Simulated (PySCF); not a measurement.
**Geometry relaxation, with input and output: SiH₃ClO₂ (part 1 of 2)**

The run: geometry relaxation of SiH₃ClO₂. Method and program: RKS PBE0-D4/def2-TZVP, density fitting (PySCF 2.14.0).

The geometry is a transition state displaced along its imaginary mode. The reaction was set up to form O2–H4 and to break Si1–O2 and O3–H4 (atoms counted from 1 in the order of the input); sticks are drawn by distance alone.

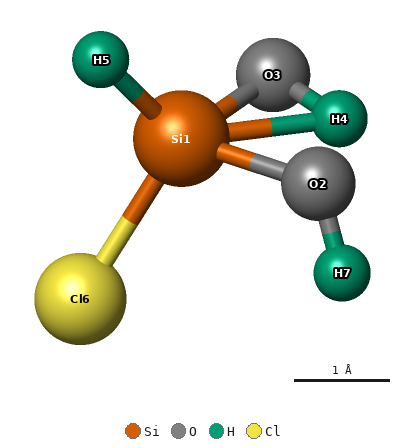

Fig. 1: The structure as given in the input (ball-and-stick view, seen at a tilt; atoms are numbered from 1 in the order of the input).

The input
```python
import json, numpy as np
from pyscf import gto, scf, dft, mp, cc
EV, BOHR = 27.211386245988, 0.529177210903
mol = gto.M(atom="""
Si -0.438453 0.201460 0.381387
O 1.109972 0.056308 -0.321325
O -0.920891 0.589349 -1.088842
H 0.128800 0.386694 -1.231252
H -0.452809 1.197562 1.473816
Cl -0.909438 -1.596476 1.220205
H 1.483019 -0.834898 -0.434189
""", basis="def2-tzvp", charge=0, spin=0, max_memory=7225, verbose=0)
def mean_field(mol, dm=None):
    mf = dft.RKS(mol, xc="pbe0").density_fit()
    mf.conv_tol = 1e-9; mf.grids.level = 4
    mf.kernel(dm0=dm)
    if not mf.converged: mf = mf.newton().run(mf.mo_coeff, mf.mo_occ)
    assert mf.converged
    return mf
def d4(mol):
    from pyscf.dispersion.dftd4 import DFTD4Dispersion
    real = gto.M(atom=[(mol.atom_pure_symbol(i), mol.atom_coord(i)) for i in range(7)], unit='B', charge=mol.charge, spin=None, basis='def2-svp', verbose=0)
    r = DFTD4Dispersion(real, xc="pbe0", atm=True).get_dispersion(grad=True); return r["energy"], r["gradient"]
def energy_and_gradient(mol, dm=None):
    mf = mean_field(mol, dm); e, g = d4(mol)
    return mf, (mf.e_tot + e) * EV, (mf.nuc_grad_method().kernel()[:7] + g) * EV / BOHR
out = {}
# rational-function steps on a BFGS-updated Hessian; the first Hessian (eV/A^2) comes from GFN2-xTB
H = np.load("h0.npy"); x = mol.atom_coords(unit="A").ravel(); dm = old = None; trust = 0.2; steps = []
for it in range(90):
    mol.set_geom_(x.reshape(-1, 3), unit="A"); mf, e, g = energy_and_gradient(mol, dm); g = g.ravel(); dm = mf.make_rdm1()
    print(f"relax step {it + 1}: E = {e:.6f} eV, largest force component {abs(g).max():.4f} eV/A", flush=True); steps.append([e, x.reshape(-1, 3).tolist(), (-g).reshape(-1, 3).tolist()])
    if abs(g).max() < 0.008: out['converged'] = True; break
    if old is not None:
        s, z = x - old[0], g - old[1]
        if s @ z > 1e-8: H = H + np.outer(z, z) / (s @ z) - np.outer(H @ s, H @ s) / (s @ H @ s)
        trust = max(0.03, trust / 2) if e > old[2] + 1e-4 else min(0.35, trust * 1.3)
    w, V = np.linalg.eigh(H); w = np.maximum(abs(w), 0.08); f = V.T @ g; M = np.diag(np.append(w, 0.0)); M[-1, :-1] = M[:-1, -1] = f
    dx = V @ (-f / (w - np.linalg.eigvalsh(M)[0])); big = np.linalg.norm(dx.reshape(-1, 3), axis=1).max(); dx *= min(1, trust / big)
    old = (x, g, e); x = x + dx
out.update(energy=e, forces=steps[-1][2], positions=steps[-1][1], steps=steps)
out['s2'] = mf.spin_square()[0]; out['nelec'] = mol.nelec
print(f"Total energy {out['energy']:.6f} eV, <S^2> {out['s2']:.4f}")
json.dump(out, open("out.json", "w"), default=float)
```

Command:
```bash
OMP_NUM_THREADS=4 python run.py
```

Output
```
relax step 1: E = -24536.745294 eV, largest force component 1.9131 eV/A
relax step 2: E = -24537.370258 eV, largest force component 3.3171 eV/A
relax step 3: E = -24537.846699 eV, largest force component 2.5070 eV/A
relax step 4: E = -24538.068131 eV, largest force component 1.9410 eV/A
relax step 5: E = -24538.221972 eV, largest force component 0.6732 eV/A
relax step 6: E = -24538.189147 eV, largest force component 1.2039 eV/A
relax step 7: E = -24538.263135 eV, largest force component 0.4859 eV/A
relax step 8: E = -24538.185668 eV, largest force component 1.4869 eV/A
relax step 9: E = -24538.266449 eV, largest force component 0.3315 eV/A
relax step 10: E = -24538.256809 eV, largest force component 0.8145 eV/A
relax step 11: E = -24538.281877 eV, largest force component 0.2493 eV/A
relax step 12: E = -24538.279634 eV, largest force component 0.3010 eV/A
relax step 13: E = -24538.289021 eV, largest force component 0.1262 eV/A
relax step 14: E = -24538.293945 eV, largest force component 0.1617 eV/A
relax step 15: E = -24538.297147 eV, largest force component 0.2392 eV/A
relax step 16: E = -24538.301585 eV, largest force component 0.7161 eV/A
relax step 17: E = -24538.310568 eV, largest force component 0.3657 eV/A
relax step 18: E = -24538.302165 eV, largest force component 1.0071 eV/A
relax step 19: E = -24538.323506 eV, largest force component 0.2807 eV/A
relax step 20: E = -24538.325474 eV, largest force component 0.4051 eV/A
relax step 21: E = -24538.326219 eV, largest force component 0.4560 eV/A
relax step 22: E = -24538.331898 eV, largest force component 0.4933 eV/A
relax step 23: E = -24538.328025 eV, largest force component 0.5835 eV/A
relax step 24: E = -24538.337118 eV, largest force component 0.0706 eV/A
relax step 25: E = -24538.338234 eV, largest force component 0.1903 eV/A
relax step 26: E = -24538.339120 eV, largest force component 0.1031 eV/A
relax step 27: E = -24538.339888 eV, largest force component 0.0478 eV/A
relax step 28: E = -24538.340222 eV, largest force component 0.0339 eV/A
relax step 29: E = -24538.340270 eV, largest force component 0.0383 eV/A
relax step 30: E = -24538.340325 eV, largest force component 0.0283 eV/A
relax step 31: E = -24538.340398 eV, largest force component 0.0490 eV/A
relax step 32: E = -24538.340532 eV, largest force component 0.0381 eV/A
relax step 33: E = -24538.340861 eV, largest force component 0.0334 eV/A
relax step 34: E = -24538.340993 eV, largest force component 0.0434 eV/A
relax step 35: E = -24538.341070 eV, largest force component 0.0174 eV/A
relax step 36: E = -24538.341103 eV, largest force component 0.0107 eV/A
relax step 37: E = -24538.341108 eV, largest force component 0.0022 eV/A
```

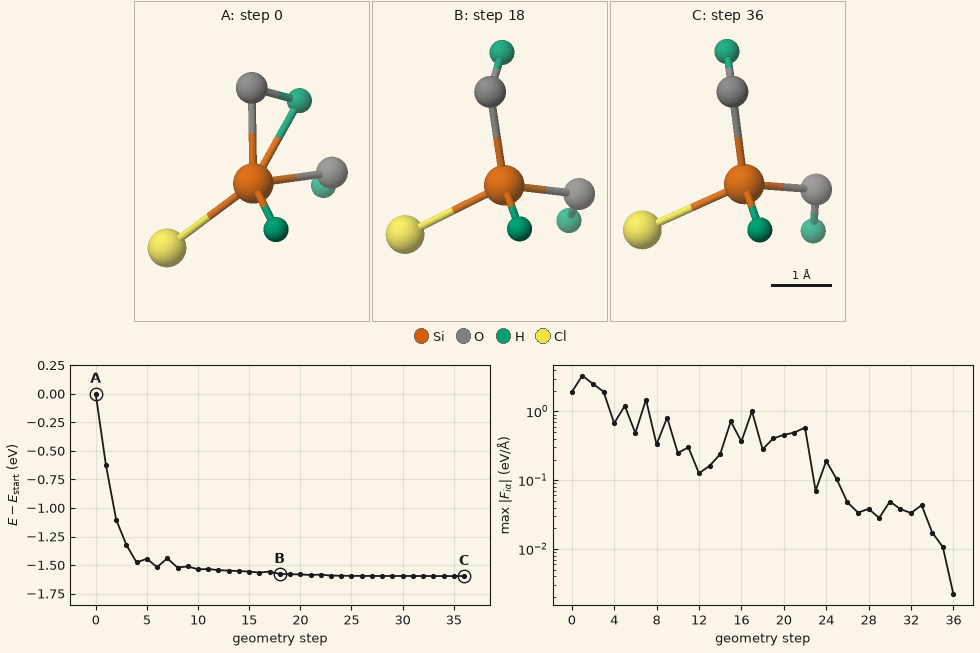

Fig. 2: Frames of the relaxation (ball-and-stick view, seen at a tilt) above the curves, on which the letters mark them (the first geometry is step 0 here and step 1 in the log).

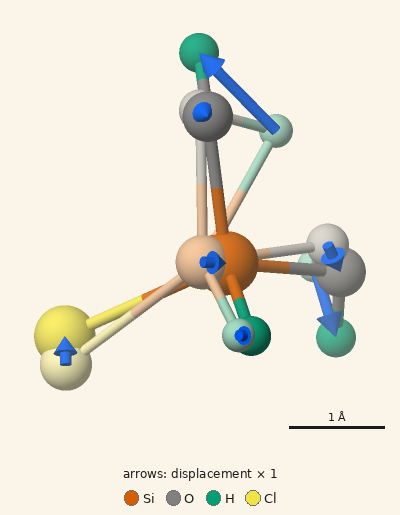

Fig. 3: Start (faint) and end (solid) with the displacements as blue arrows, at true length (ball-and-stick view, seen at a tilt). The two geometries are laid on each other by the best rigid fit. The atom that moves furthest after the best rigid fit is H4 (1.19 Å). Largest moves by element: H 1.19 Å, O 0.37 Å, Cl 0.31 Å, Si 0.30 Å. Among the contacts that change: Si1–H4 1.720 → 2.244 Å, O3–H4 1.079 → 0.959 Å, Si1–O2 1.707 → 1.631 Å, Si1–O3 1.595 → 1.621 Å. Among the angles that change: Si1–O3–H4 77.4° → 118.5°, O2–Si1–O3 85.2° → 109.5°, O3–Si1–H5 120.9° → 106.4°. The energy falls by 1.596 eV in 36 geometry steps. Largest force component: 1.9 eV/Å at the start, 0.0022 eV/Å at the end. (Atoms are counted from 1 in the order of the input.)

```
Total energy -24538.341108 eV, <S^2> 0.0000
```

Trajectory as extended XYZ (Å, eV, eV/Å), 37 frames, from step=1 to step=37
```
7
Properties=species:S:1:pos:R:3:forces:R:3 step=1 energy=-24536.74529
Si   -0.4385    0.2015    0.3814    0.6177  -0.1504   0.7761
O     1.1100    0.0563   -0.3213    1.8940  -1.1836   1.2948
O    -0.9209    0.5893   -1.0888   -0.2181   0.1007  -0.3885
H     0.1288    0.3867   -1.2313   -1.9131   0.7626  -1.7675
H    -0.4528    1.1976    1.4738   -0.0978  -0.0755  -0.1911
Cl   -0.9094   -1.5965    1.2202   -0.1929  -0.0105  -0.0660
H     1.4830   -0.8349   -0.4342   -0.0893   0.5572   0.3414
7
Properties=species:S:1:pos:R:3:forces:R:3 step=2 energy=-24537.37026
Si   -0.3541    0.1828    0.4049    0.1496   0.0912  -0.0514
O     1.1722    0.0458   -0.2042    1.6593  -0.9024   0.9139
O    -0.8947    0.5694   -1.0918   -3.3171   0.3652   1.3172
H    -0.0133    0.4392   -1.3619    1.7381   0.1568  -2.2805
H    -0.4603    1.2015    1.4699   -0.0605  -0.0695  -0.2075
Cl   -0.9320   -1.5961    1.2127   -0.1939  -0.0205  -0.0615
H     1.4824   -0.8425   -0.4300    0.0249   0.3792   0.3693
7
Properties=species:S:1:pos:R:3:forces:R:3 step=3 energy=-24537.84670
Si   -0.2639    0.1646    0.4371   -1.1174   0.3341  -1.1626
O     1.2462    0.0328   -0.1362    1.0515   0.1575   0.6111
O    -0.9963    0.5543   -1.0160    2.0684  -0.3315  -0.3124
H    -0.1390    0.4953   -1.5824   -2.5070   0.3543   0.9498
H    -0.4356    1.1943    1.4735    0.1134  -0.0234  -0.0480
Cl   -0.9414   -1.6044    1.2103    0.0289   0.0435  -0.0336
H     1.5306   -0.8368   -0.3869    0.3627  -0.5342  -0.0033
7
Properties=species:S:1:pos:R:3:forces:R:3 step=4 energy=-24538.06813
Si   -0.3119    0.1627    0.3475    1.2297  -0.0306   0.1085
O     1.3781    0.0094    0.1493   -1.9410   0.2242   0.3999
O    -0.8797    0.5298   -1.1537    0.3715  -0.2561   0.5920
H    -0.0547    0.5280   -1.6546   -0.2628   0.1919  -0.5774
H    -0.5899    1.2169    1.3510    0.0868  -0.1326  -0.2287
Cl   -1.1551   -1.5728    1.0888    0.2371   0.3200  -0.2875
H     1.6144   -0.8738   -0.1276    0.2785  -0.3173  -0.0072
7
Properties=species:S:1:pos:R:3:forces:R:3 step=5 energy=-24538.22197
Si   -0.2561    0.1650    0.3584   -0.3175   0.1975  -0.4755
O     1.3256   -0.0781    0.1209    0.4572   0.3934  -0.1077
O    -0.9954    0.5711   -1.0640    0.6732  -0.2679   0.3579
H    -0.3106    0.5830   -1.7477   -0.4239   0.0745  -0.0506
H    -0.4117    1.2418    1.3242   -0.0863   0.1830   0.2001
Cl   -1.0164   -1.5503    1.1310   -0.3453  -0.2853   0.0851
H     1.6656   -0.9334   -0.1217    0.0420  -0.2947  -0.0084
7
Properties=species:S:1:pos:R:3:forces:R:3 step=6 energy=-24538.18915
Si   -0.1974    0.2071    0.3752   -1.1346  -1.0289  -0.2964
O     1.3762   -0.1255    0.1891    0.4247  -0.6129  -0.1711
O    -0.9220    0.6262   -1.0376    1.2039   0.0069  -0.7235
H    -0.3026    0.5663   -1.8030   -0.9042   0.1555   0.8735
H    -0.3178    1.2465    1.3789   -0.0915   0.2360   0.2365
Cl   -1.2850   -1.5064    0.9872    0.6590   0.7752  -0.0978
H     1.6468   -1.0143   -0.0849   -0.1574   0.4684   0.1796
7
Properties=species:S:1:pos:R:3:forces:R:3 step=7 energy=-24538.26314
Si   -0.2313    0.1818    0.3423   -0.1683  -0.2590   0.3131
O     1.3746   -0.1111    0.2096   -0.3677   0.4859   0.1032
O    -0.8986    0.5617   -1.0964    0.3571   0.0131  -0.1697
H    -0.2631    0.5679   -1.8206   -0.2411   0.0366   0.0268
H    -0.4724    1.2842    1.3060    0.1631  -0.2284  -0.1588
Cl   -1.2159   -1.5008    1.0487    0.2466   0.2840  -0.0994
H     1.7038   -0.9831    0.0169    0.0102  -0.3320  -0.0155
7
Properties=species:S:1:pos:R:3:forces:R:3 step=8 energy=-24538.18567
Si   -0.2714    0.1217    0.3547    0.7772   1.1067  -0.1601
O     1.3559   -0.0240    0.2067    0.2370  -1.4869  -0.7086
O    -0.9561    0.5861   -1.0568    0.3247  -0.1885  -0.2058
H    -0.3216    0.6825   -1.7832   -0.3941  -0.0108   0.3196
H    -0.4096    1.1517    1.3778   -0.3420   0.1709   0.1410
Cl   -1.0263   -1.6026    1.0321   -0.4898  -0.7707   0.1488
H     1.6254   -0.9137   -0.1266   -0.1138   1.1794   0.4649
7
Properties=species:S:1:pos:R:3:forces:R:3 step=9 energy=-24538.26645
Si   -0.2602    0.1466    0.3474    0.1936   0.3223  -0.1555
O     1.3489   -0.0406    0.1884    0.2257  -0.1266  -0.1302
O    -0.9415    0.5886   -1.0711    0.0609  -0.0735   0.1663
H    -0.3177    0.6417   -1.7978   -0.0744   0.0364  -0.0848
H    -0.4417    1.1692    1.3716   -0.2077   0.1636   0.0991
Cl   -1.0778   -1.5922    0.9960   -0.2323  -0.3315   0.0752
H     1.6856   -0.9111   -0.0301    0.0333   0.0094   0.0296
7
Properties=species:S:1:pos:R:3:forces:R:3 step=10 energy=-24538.25681
Si   -0.2298    0.1426    0.3501   -0.4006   0.2141   0.3423
O     1.3880   -0.0498    0.2388   -0.0367  -0.1680  -0.0391
O    -0.8974    0.5960   -1.0661    0.6995   0.0797  -0.8145
H    -0.2925    0.6783   -1.8302   -0.6274  -0.0983   0.7392
H    -0.5889    1.1825    1.3674    0.3021  -0.3943  -0.2809
Cl   -1.1192   -1.6263    0.9343    0.1697   0.1492  -0.0649
H     1.7318   -0.9201    0.0092   -0.1069   0.2175   0.1176
7
Properties=species:S:1:pos:R:3:forces:R:3 step=11 energy=-24538.28188
Si   -0.2402    0.1641    0.3447   -0.0182  -0.2493   0.0958
O     1.3736   -0.0913    0.2322   -0.1531  -0.0430  -0.0451
O    -0.8767    0.6510   -1.0751    0.0108  -0.0109   0.1780
H    -0.2728    0.6725   -1.8158    0.0420   0.0026  -0.1812
H    -0.5216    1.1815    1.3717    0.0755  -0.0733  -0.0420
Cl   -1.1585   -1.5980    0.9203    0.1274   0.2334  -0.0944
H     1.6859   -0.9764    0.0233   -0.0841   0.1406   0.0887
7
Properties=species:S:1:pos:R:3:forces:R:3 step=12 energy=-24538.27963
Si   -0.2563    0.1438    0.3413    0.2256   0.1994  -0.1396
O     1.3589   -0.0283    0.2146    0.0427   0.1720  -0.0429
O    -0.9230    0.6052   -1.0714    0.1863   0.0604  -0.2305
H    -0.3342    0.6583   -1.8339   -0.2216  -0.0222   0.2579
H    -0.4956    1.1423    1.3797   -0.1622   0.1248   0.0794
Cl   -1.0833   -1.6220    0.9137   -0.1640  -0.3010   0.0963
H     1.7239   -0.8948    0.0570    0.0928  -0.2333  -0.0210
7
Properties=species:S:1:pos:R:3:forces:R:3 step=13 energy=-24538.28902
Si   -0.2523    0.1417    0.3403    0.0039   0.1261  -0.0593
O     1.3613   -0.0415    0.2214    0.0785   0.0776  -0.0391
O    -0.9010    0.6473   -1.0678    0.0768   0.0054   0.0213
H    -0.3129    0.6860   -1.8256   -0.0767  -0.0171   0.0500
H    -0.5244    1.1245    1.3944   -0.0785   0.0230   0.0098
Cl   -1.1022   -1.6414    0.8740   -0.0448  -0.0889   0.0071
H     1.7212   -0.9122    0.0619    0.0410  -0.1262   0.0097
```

Cost: the PBE0-D4/def2-TZVP run behind this (7 atoms in its input) took 6.7 min of wall time on 4 threads of Arm Neoverse V1. The host was shared, so the time is rough.
